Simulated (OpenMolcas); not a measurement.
**[C2H4AgO2S2]2− ([Ag(edt)(OH)2]2-): a chain of runs**

We compute a series of 9 runs (ROHF/ANO-R0, CASSCF(9,5)/ANO-R1, CASPT2[IPEA 0](9,5)/ANO-R1, PC-NEVPT2(9,5)/ANO-R1, MC-PDFT[ftPBE](9,5)/ANO-R1, SC-NEVPT2(9,5)/ANO-R1, CASPT2(9,5)/ANO-R1) of [C2H4AgO2S2]2− ([Ag(edt)(OH)2]2-). 

Program for the calculation: OpenMolcas 26.06.

1 further run of the same task is left out (it didn't finish).

### 1 The system as given

[C2H4AgO2S2]2−: 11 atoms, total charge -2, spin state doublet. As SMILES, `[OH][Ag-2]1([OH])[S]C=C[S]1`. Geometry: a GFN2-xTB relaxation, a rough one for these elements and not checked as a minimum. This is one conformer, not always the lowest.

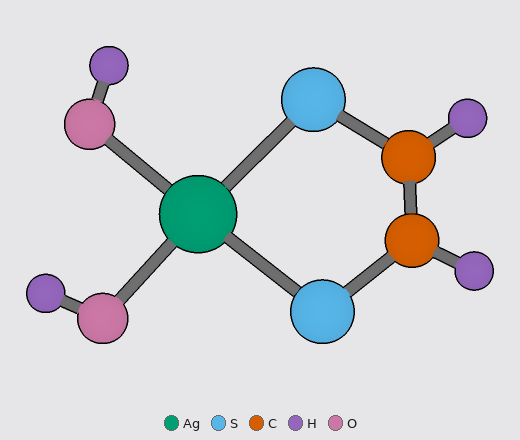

The structure, seen from a chosen angle (silver teal, sulfur blue, carbon orange, hydrogen purple, oxygen pink).

### 2 The energy at ROHF/ANO-R0 (sfX2C) (run 1)

step1.inp

```
* C2H4AgO2S2 Hartree-Fock

&gateway
  coord
  11
  bohr
  Ag    -1.11389906    -1.68595696     0.18432389
  S      3.37816891    -0.84544457     1.36852076
  C      3.67924007     2.31056813     0.42199474
  C      1.88825214     3.73838850    -0.62710561
  S     -1.19757614     2.79044518    -1.32173114
  H      5.54528793     3.05808710     0.77047914
  H      2.24726231     5.67660500    -1.15284632
  O     -5.12820648    -2.27250905    -0.54170889
  H     -5.96202923    -0.79185194    -1.19082981
  O     -0.84429184    -5.62569578     1.15316757
  H     -2.49218971    -6.35263562     0.93573569
  basis=ANO-R0
  group=NoSym

&seward

&scf
  uhf
  charge=-2
  spin=2
  prorbitals=1

&rasscf
  fileorb=$Project.UnaOrb
  spin=2
  nactel=1 0 0
  inactive=56
  ras2=1
  outorbitals=Canonical
  orblisting=NoCore
```

Command:

```sh
export MOLCAS_MEM=1860
pymolcas step1.inp > step1.log
```

Standard output, shortened:

```text
--- Start Module: gateway ---
[...]
--- Stop Module: gateway /rc=_RC_ALL_IS_WELL_ ---
[...]
      Basis functions           66
[...]
--- Start Module: scf ---
[...]
       Convergence after  56 Iterations
[...]
::    Total SCF energy                              -6336.8497513943
[...]
      Total spin, S                                     0.5413303265
[...]
--- Stop Module: scf /rc=_RC_ALL_IS_WELL_ ---
[...]
--- Start Module: rasscf ---
[...]
      Number of active orbitals                  1
[...]
      Spin quantum number                      0.5
[...]
      Active orbitals                            1
[...]
      Number of CSFs                             1
[...]
      Number of root(s) required                 1
[...]
      Convergence after 24 iterations
[...]
      printout of CI-coefficients larger than  0.05 for root  1
      energy=   -6336.846279
      conf/sym  1     Coeff  Weight
             1  u   1.00000 1.00000
      Natural orbitals and occupation numbers for root  1
      sym 1:   1.000000
      ************************************************************************************************************************
      *                                                    Final results                                                     *
[...]
::    RASSCF root number  1 Total energy:  -6336.84627945
[...]
      Total electronic charge=  113.000000
      Total            charge=   -2.000000
[...]
      Dipole Moment (debye):
      Origin of the operator (angstrom)=   -0.1805   -0.3901    0.0639
                   X= -6.7340E+00               Y= -6.3077E-01               Z= -1.2580E+00           Total=  6.8794E+00
      Center of Charge (angstrom)
[...]
--- Stop Module: rasscf /rc=_RC_ALL_IS_WELL_ ---
[...]
```

It took 16 s on 1 thread of Intel Xeon 6975P-C (Granite Rapids), shared host; peak memory 0.42 GiB.

### 3 The excited states at CASSCF(9,5)/ANO-R1 (sfX2C, RICD fitting, 5 states averaged) (run 2)

step2.input

```
* C2H4AgO2S2 CASSCF

&GATEWAY
  Coord
  11
  bohr
  Ag    -1.11389906    -1.68595696     0.18432389
  S      3.37816891    -0.84544457     1.36852076
  C      3.67924007     2.31056813     0.42199474
  C      1.88825214     3.73838850    -0.62710561
  S     -1.19757614     2.79044518    -1.32173114
  H      5.54528793     3.05808710     0.77047914
  H      2.24726231     5.67660500    -1.15284632
  O     -5.12820648    -2.27250905    -0.54170889
  H     -5.96202923    -0.79185194    -1.19082981
  O     -0.84429184    -5.62569578     1.15316757
  H     -2.49218971    -6.35263562     0.93573569
  Basis=ANO-R0
  Group=NoSym

&SEWARD

&RASSCF
  FileOrb=$CurrDir/step1.RasOrb
  Alter=5
  1 42 53
  1 43 54
  1 44 55
  1 45 56
  1 46 57
  Spin=2
  Nactel=9 0 0
  Inactive=52
  Ras2=5
  CIRoot=5 5 1
  OrbListing=Nothing
>>> COPY $Project.RunFile RUNFIL1
>>> COPY $Project.RasOrb INPORB

&GATEWAY
  Coord
  11
  bohr
  Ag    -1.11389906    -1.68595696     0.18432389
  S      3.37816891    -0.84544457     1.36852076
  C      3.67924007     2.31056813     0.42199474
  C      1.88825214     3.73838850    -0.62710561
  S     -1.19757614     2.79044518    -1.32173114
  H      5.54528793     3.05808710     0.77047914
  H      2.24726231     5.67660500    -1.15284632
  O     -5.12820648    -2.27250905    -0.54170889
  H     -5.96202923    -0.79185194    -1.19082981
  O     -0.84429184    -5.62569578     1.15316757
  H     -2.49218971    -6.35263562     0.93573569
  Basis=ANO-R1
  Group=NoSym
  RICD

&SEWARD
>>> COPY $Project.RunFile RUNFIL2

&EXPBAS

&RASSCF
  FileOrb=$Project.ExpOrb
  Spin=2
  Nactel=9 0 0
  Inactive=52
  Ras2=5
  CIRoot=5 5 1
  OrbListing=NoCore
```

Command:

```sh
export MOLCAS_MEM=1860
pymolcas step2.input > step2.log
```

Standard output, shortened:

```text
--- Start Module: gateway ---
[...]
      Basis functions           66
[...]
      Number of active orbitals                  5
[...]
      Spin quantum number                      0.5
[...]
      Active orbitals                            5
[...]
      Number of CSFs                             5
[...]
      Number of root(s) required                 5
[...]
      Convergence after 55 iterations
[...]
      Natural orbitals and occupation numbers for root  1
      sym 1:   2.000000   1.000000   2.000000   2.000000   2.000000
      Natural orbitals and occupation numbers for root  2
      sym 1:   2.000000   2.000000   2.000000   1.000000   2.000000
      Natural orbitals and occupation numbers for root  3
      sym 1:   2.000000   2.000000   1.000000   2.000000   2.000000
[...]
::    RASSCF root number  1 Total energy:  -6336.81747693
::    RASSCF root number  2 Total energy:  -6336.76062802
[...]
      Basis functions          152
[...]
--- Start Module: expbas ---
[...]
      Convergence after 38 iterations
[...]
::    RASSCF root number  2 Total energy:  -6337.87344196
::    RASSCF root number  3 Total energy:  -6337.87268446
::    RASSCF root number  4 Total energy:  -6337.86704037
::    RASSCF root number  5 Total energy:  -6337.86239433
[...]
```

Run time: 66 s. Hardware: 1 thread of Intel Xeon 6975P-C (Granite Rapids), shared host; peak memory 0.42 GiB.

The roots found:

| excited state | energy (eV) |
| --- | --- |
| 1 | 2.387 |
| 2 | 2.408 |
| 3 | 2.562 |
| 4 | 2.688 |

Run 3 isn't shown in full; the table further down has it.

[end of part 1 of 2]
